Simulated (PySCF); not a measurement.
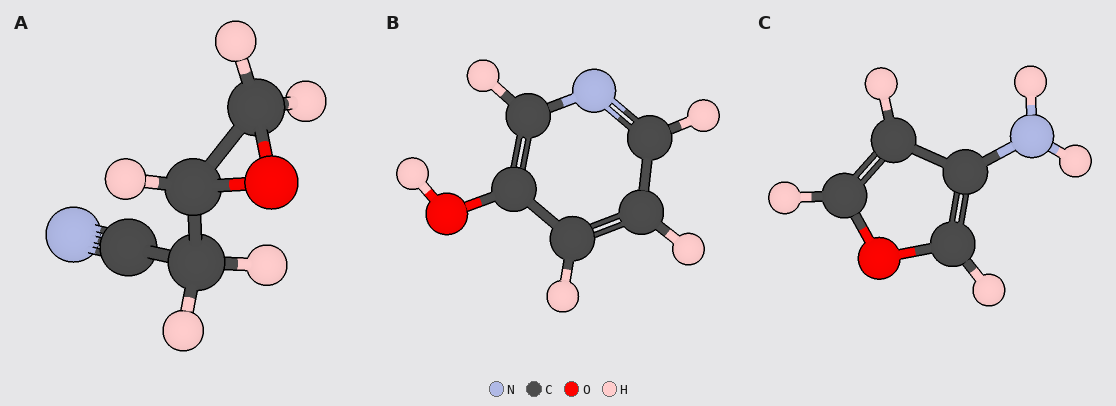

The picture comes from a calculation with PySCF.

```xyz
11
charge 0, multiplicity 1
N     1.7808    0.0215    0.2573
C     0.4031    0.0068    0.0876
C    -0.3960    1.1094   -0.3688
C    -1.6897    0.6821   -0.3156
O    -1.7576   -0.5774    0.1323
C    -0.4871   -0.9952    0.3758
H     2.2014   -0.8984    0.3116
H     2.2674    0.5938   -0.4226
H    -0.0433    2.0892   -0.6834
H    -2.6338    1.1621   -0.5610
H    -0.3710   -2.0054    0.7564
```

> Which picture belongs to the input above?

C. The file holds C4H5NO, `Nc1ccoc1`.

Cost: 3 timed runs behind this (inputs of 11 to 12 atoms) took 19 to 36 s of wall time each, on one thread (processor not recorded).
